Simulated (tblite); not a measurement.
# Saddle-point search, with input and output: C4H11NSn

System: C4H11NSn (SnH3(pyrrolidide)).
Method: GFN2-xTB saddle search (eigenvector following) and harmonic vibrations, gas phase (tblite 0.8.0).

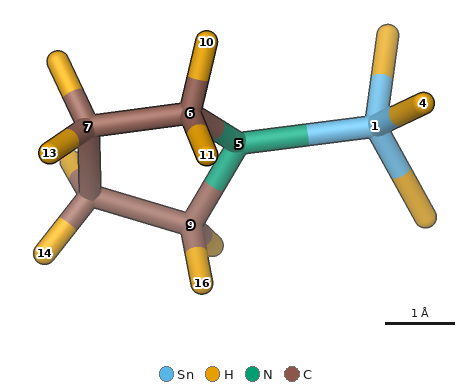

**Figure 1.** The structure as given in the input (stick view, seen at a tilt; atoms are numbered from 1 in the order of the input). Sticks mark near contacts. Bond lengths as drawn: C–C 1.53 to 1.54 Å, C–H 1.09 to 1.10 Å, C–N 1.45 Å, H–Sn 1.66 to 1.67 Å and N–Sn 2.01 Å.

Input:
```
{"job": {"xc": "GFN2-xTB", "basis": "xTB", "kind": "saddle"}, "charge": 0, "multiplicity": 1}
Sn     1.257386     2.119405     0.702039
H      2.497308     1.749726     1.747123
H      1.864209     2.849599    -0.654248
H      0.180138     3.165449     1.431083
N      0.346836     0.460305     0.024921
C     -1.090450     0.414348    -0.131741
C     -1.343687    -0.922458    -0.841273
C     -0.067685    -1.741562    -0.580330
C      0.714133    -0.882359     0.414211
H     -1.434923     1.271198    -0.711964
H     -1.607958     0.424413     0.839760
H     -1.492727    -0.765534    -1.907653
H     -2.228936    -1.413368    -0.438105
H     -0.280448    -2.730260    -0.177381
H      0.504386    -1.855547    -1.499991
H      0.390006    -1.120919     1.438087
H      1.792411    -1.022436     0.345462
```

The first line tells a small driver script what to run in tblite; the rest is the geometry in Å.

Machine: 1 CPU thread, shared host.

Command:
```bash
OMP_NUM_THREADS=1 python <driver script> task.json out
```

Log:
```
step      E/eV     max force
  0    -521.53077   0.0287
  1    -521.52807   0.0677
  2    -521.53038   0.0221
  3    -521.52859   0.0315
  4    -521.52730   0.0265
  5    -521.52564   0.1422
  6    -521.52716   0.0083
  7    -521.52715   0.0017
lowest wavenumbers (cm-1): -141.9 59.7 81.8 165.8 263.6 289.8
```

Trajectory as extended XYZ (Å, eV, eV/Å), 8 frames, from step=0 to step=7:
```
17
Properties=species:S:1:pos:R:3:forces:R:3 step=0 energy=-521.53077
Sn    1.2574    2.1194    0.7020   -0.0090   0.0070   0.0000
H     2.4973    1.7497    1.7471    0.0050  -0.0130  -0.0210
H     1.8642    2.8496   -0.6542   -0.0020   0.0020  -0.0020
H     0.1801    3.1654    1.4311    0.0090   0.0040   0.0270
N     0.3468    0.4603    0.0249    0.0080   0.0000  -0.0060
C    -1.0905    0.4143   -0.1317   -0.0030   0.0200  -0.0150
C    -1.3437   -0.9225   -0.8413   -0.0090  -0.0140   0.0180
C    -0.0677   -1.7416   -0.5803   -0.0030   0.0050   0.0170
C     0.7141   -0.8824    0.4142    0.0060   0.0040   0.0060
H    -1.4349    1.2712   -0.7120    0.0000  -0.0090   0.0010
H    -1.6080    0.4244    0.8398   -0.0090  -0.0130  -0.0120
H    -1.4927   -0.7655   -1.9077   -0.0050  -0.0150  -0.0090
H    -2.2289   -1.4134   -0.4381    0.0080   0.0150  -0.0180
H    -0.2804   -2.7303   -0.1774   -0.0010   0.0040  -0.0080
H     0.5044   -1.8555   -1.5000    0.0090   0.0070   0.0120
H     0.3900   -1.1209    1.4381    0.0030   0.0000   0.0160
H     1.7924   -1.0224    0.3455   -0.0060  -0.0030  -0.0070
17
Properties=species:S:1:pos:R:3:forces:R:3 step=1 energy=-521.52807
Sn    1.2542    2.1250    0.6950    0.0070   0.0120  -0.0060
H     2.4545    1.7375    1.7831   -0.0020   0.0000  -0.0130
H     1.9331    2.8132   -0.6519   -0.0150  -0.0070   0.0170
H     0.1878    3.2117    1.3796    0.0090  -0.0070   0.0050
N     0.3267    0.4734    0.0171   -0.0270  -0.0120   0.0160
C    -1.1134    0.3985   -0.1015   -0.0160   0.0070  -0.0030
C    -1.3411   -0.9155   -0.8600   -0.0310   0.0010  -0.0110
C    -0.0770   -1.7443   -0.5669    0.0030  -0.0130  -0.0050
C     0.7270   -0.8642    0.3945    0.0030  -0.0040   0.0010
H    -1.4994    1.2689   -0.6356    0.0230  -0.0500   0.0250
H    -1.6055    0.3463    0.8841    0.0270   0.0040  -0.0620
H    -1.4353   -0.7237   -1.9294    0.0020  -0.0100   0.0620
H    -2.2494   -1.4137   -0.5183    0.0550   0.0310  -0.0230
H    -0.3068   -2.7128   -0.1236    0.0040   0.0320  -0.0150
H     0.4910   -1.9084   -1.4826   -0.0170   0.0050   0.0360
H     0.4489   -1.1029    1.4332    0.0080   0.0090  -0.0280
H     1.8046   -0.9891    0.2831   -0.0320   0.0020   0.0030
17
Properties=species:S:1:pos:R:3:forces:R:3 step=2 energy=-521.53038
Sn    1.2546    2.1218    0.7019   -0.0030  -0.0010   0.0010
H     2.4761    1.7272    1.7598    0.0070  -0.0050  -0.0120
H     1.8980    2.8356   -0.6460   -0.0070   0.0070  -0.0050
H     0.1934    3.1895    1.4225    0.0030  -0.0010   0.0160
N     0.3343    0.4696    0.0179    0.0090   0.0000  -0.0040
C    -1.1036    0.4080   -0.1254    0.0060   0.0040  -0.0050
C    -1.3441   -0.9232   -0.8480    0.0080  -0.0050   0.0080
C    -0.0708   -1.7415   -0.5723    0.0000   0.0040   0.0080
C     0.7199   -0.8693    0.4042    0.0000   0.0010   0.0040
H    -1.4654    1.2663   -0.6909   -0.0040   0.0120  -0.0110
H    -1.6127    0.3956    0.8498   -0.0100  -0.0020   0.0110
H    -1.4738   -0.7589   -1.9155    0.0000  -0.0020  -0.0220
H    -2.2361   -1.4165   -0.4663   -0.0140  -0.0050   0.0010
H    -0.2875   -2.7211   -0.1506   -0.0020  -0.0060   0.0020
H     0.4993   -1.8766   -1.4899    0.0080   0.0000  -0.0030
H     0.4208   -1.1065    1.4360   -0.0040   0.0000   0.0090
H     1.7976   -1.0000    0.3127    0.0010  -0.0020   0.0020
17
Properties=species:S:1:pos:R:3:forces:R:3 step=3 energy=-521.52859
Sn    1.2532    2.1246    0.6977    0.0030   0.0040  -0.0030
H     2.4527    1.7302    1.7828    0.0030   0.0000  -0.0090
H     1.9327    2.8157   -0.6458   -0.0110   0.0000   0.0060
H     0.1908    3.2103    1.3885    0.0040  -0.0050   0.0060
N     0.3262    0.4749    0.0140   -0.0120  -0.0040   0.0070
C    -1.1134    0.3996   -0.1066   -0.0080   0.0030  -0.0010
C    -1.3419   -0.9174   -0.8585   -0.0140   0.0000  -0.0070
C    -0.0769   -1.7441   -0.5657    0.0020  -0.0090  -0.0040
C     0.7276   -0.8620    0.3925    0.0000  -0.0030   0.0000
H    -1.4977    1.2667   -0.6452    0.0120  -0.0220   0.0100
H    -1.6068    0.3526    0.8773    0.0120   0.0030  -0.0290
H    -1.4401   -0.7308   -1.9274    0.0030  -0.0050   0.0290
H    -2.2478   -1.4143   -0.5120    0.0260   0.0140  -0.0110
H    -0.3053   -2.7116   -0.1207    0.0020   0.0160  -0.0070
H     0.4899   -1.9092   -1.4813   -0.0090   0.0020   0.0200
H     0.4524   -1.0990    1.4317    0.0010   0.0030  -0.0110
H     1.8044   -0.9861    0.2788   -0.0130   0.0000   0.0040
17
Properties=species:S:1:pos:R:3:forces:R:3 step=4 energy=-521.52730
Sn    1.2526    2.1252    0.6976    0.0100   0.0130  -0.0030
H     2.4215    1.7429    1.8237   -0.0090   0.0040  -0.0140
H     1.9761    2.7886   -0.6390   -0.0140  -0.0080   0.0210
H     0.1768    3.2279    1.3398    0.0120  -0.0110  -0.0030
N     0.3221    0.4772    0.0142   -0.0020  -0.0060   0.0040
C    -1.1181    0.3946   -0.0928    0.0050   0.0000   0.0010
C    -1.3435   -0.9141   -0.8580    0.0020   0.0050   0.0030
C    -0.0805   -1.7439   -0.5675    0.0070   0.0010   0.0050
C     0.7354   -0.8598    0.3798    0.0010   0.0020   0.0040
H    -1.5126    1.2644   -0.6180    0.0030  -0.0040   0.0020
H    -1.6018    0.3326    0.8941    0.0040   0.0010  -0.0070
H    -1.4350   -0.7157   -1.9242    0.0010   0.0010  -0.0070
H    -2.2504   -1.4138   -0.5224   -0.0090  -0.0030   0.0020
H    -0.3115   -2.7058   -0.1133    0.0010  -0.0020   0.0020
H     0.4787   -1.9202   -1.4848    0.0010  -0.0010   0.0000
H     0.4792   -1.1016    1.4229    0.0030   0.0050  -0.0140
H     1.8110   -0.9785    0.2480   -0.0170   0.0030   0.0040
17
Properties=species:S:1:pos:R:3:forces:R:3 step=5 energy=-521.52564
Sn    1.2491    2.1287    0.6929   -0.0170  -0.0140   0.0090
H     2.4143    1.7564    1.8212    0.0140  -0.0070   0.0110
H     1.9726    2.7831   -0.6410    0.0150   0.0140  -0.0280
H     0.1750    3.2317    1.3267   -0.0110   0.0080   0.0070
N     0.3173    0.4802    0.0126   -0.0220  -0.0030   0.0140
C    -1.1232    0.3853   -0.0732   -0.0380  -0.0040  -0.0100
C    -1.3357   -0.9019   -0.8778   -0.0510  -0.0160  -0.0440
C    -0.0918   -1.7517   -0.5525   -0.0040  -0.0420  -0.0340
C     0.7437   -0.8549    0.3694   -0.0010  -0.0240  -0.0030
H    -1.5391    1.2670   -0.5646    0.0240  -0.0550   0.0260
H    -1.5905    0.2821    0.9207    0.0260   0.0060  -0.0680
H    -1.3735   -0.6722   -1.9458    0.0020  -0.0300   0.1390
H    -2.2673   -1.3994   -0.5974    0.1170   0.0580  -0.0330
H    -0.3489   -2.6917   -0.0606    0.0170   0.0840  -0.0450
H     0.4656   -1.9806   -1.4629   -0.0540   0.0210   0.0860
H     0.5158   -1.0932    1.4204    0.0070   0.0020  -0.0280
H     1.8166   -0.9690    0.2120   -0.0230   0.0010   0.0010
17
Properties=species:S:1:pos:R:3:forces:R:3 step=6 energy=-521.52716
Sn    1.2512    2.1262    0.6966    0.0010   0.0010   0.0000
H     2.4052    1.7502    1.8383    0.0000   0.0000  -0.0020
H     1.9931    2.7752   -0.6341   -0.0010   0.0000   0.0010
H     0.1734    3.2358    1.3172    0.0010  -0.0010   0.0000
N     0.3182    0.4799    0.0129   -0.0020  -0.0010   0.0020
C    -1.1221    0.3896   -0.0819   -0.0020   0.0000   0.0000
C    -1.3419   -0.9095   -0.8638   -0.0030   0.0000  -0.0030
C    -0.0852   -1.7460   -0.5631    0.0010  -0.0030  -0.0010
C     0.7409   -0.8561    0.3707    0.0000  -0.0010   0.0000
H    -1.5277    1.2635   -0.5915    0.0030  -0.0050   0.0020
H    -1.5965    0.3089    0.9081    0.0030   0.0010  -0.0060
H    -1.4140   -0.6975   -1.9294    0.0000  -0.0020   0.0080
H    -2.2567   -1.4095   -0.5493    0.0070   0.0040  -0.0020
H    -0.3245   -2.6983   -0.0925    0.0010   0.0060  -0.0030
H     0.4699   -1.9438   -1.4788   -0.0030   0.0010   0.0060
H     0.5021   -1.0983    1.4175    0.0010   0.0010  -0.0040
H     1.8147   -0.9705    0.2233   -0.0040   0.0000   0.0010
17
Properties=species:S:1:pos:R:3:forces:R:3 step=7 energy=-521.52715
Sn    1.2511    2.1262    0.6969    0.0010   0.0010   0.0000
H     2.3988    1.7520    1.8459   -0.0010   0.0000  -0.0010
H     2.0013    2.7701   -0.6315   -0.0010  -0.0010   0.0010
H     0.1714    3.2385    1.3087    0.0010  -0.0010   0.0000
N     0.3175    0.4804    0.0125    0.0000  -0.0010   0.0000
C    -1.1228    0.3890   -0.0802    0.0000   0.0000   0.0000
C    -1.3425   -0.9093   -0.8631    0.0000   0.0000   0.0000
C    -0.0856   -1.7458   -0.5637    0.0010   0.0000   0.0000
C     0.7422   -0.8555    0.3682    0.0000   0.0000   0.0000
H    -1.5298    1.2629   -0.5884    0.0000   0.0000   0.0000
H    -1.5958    0.3068    0.9101    0.0000   0.0000   0.0000
H    -1.4149   -0.6964   -1.9282    0.0000   0.0000  -0.0010
H    -2.2568   -1.4098   -0.5489   -0.0010   0.0000   0.0000
H    -0.3245   -2.6974   -0.0919    0.0000   0.0000   0.0000
H     0.4679   -1.9447   -1.4798    0.0000   0.0000   0.0000
H     0.5068   -1.0984    1.4155    0.0000   0.0000  -0.0010
H     1.8156   -0.9688    0.2177   -0.0010   0.0000   0.0000
```

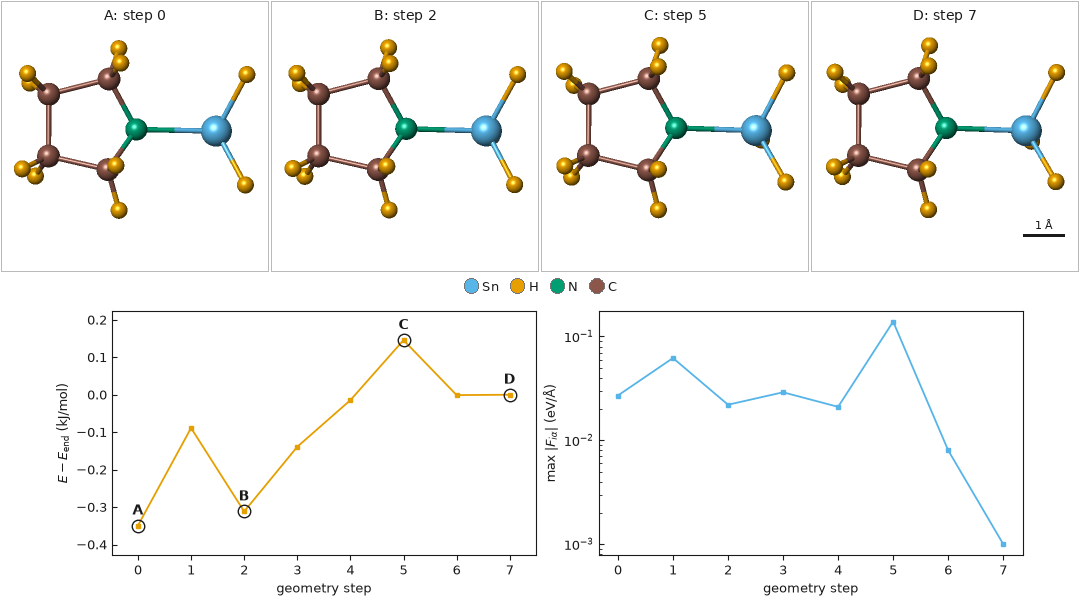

**Figure 2.** Frames of the saddle-point search (ball-and-stick view, seen at a tilt) above the curves, on which the letters mark them (steps are counted from 0).

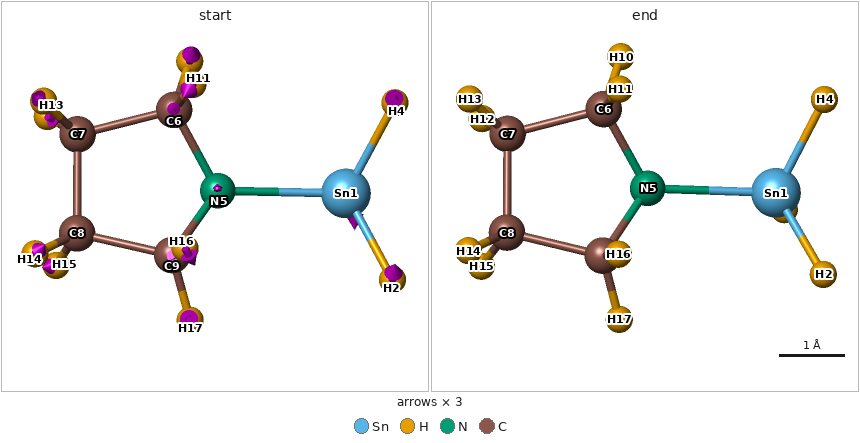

**Figure 3.** Before (left) and after (right) the saddle-point search, at one scale (ball-and-stick view, seen at a tilt). The pink arrows give the displacements, magnified 3 times. The energy rises by 0.35 kJ/mol in 7 geometry steps. The largest force component goes from 0.027 to 0.001 eV/Å. The largest moves after the best rigid fit, 0.16 Å, are those of H3 and H10. By element the largest moves are H 0.16 Å, C 0.07 Å, N 0.04 Å, Sn 0.01 Å. (Atoms are counted from 1 in the order of the input.)

Key numbers:

```csv
quantity,value
outcome,converged
total energy,−521.5272 eV
point group,Cs
wall time,2.9 s
peak memory,0.19 GiB
```

Hardware: one thread of Arm Neoverse V1. The machine was shared with other jobs.
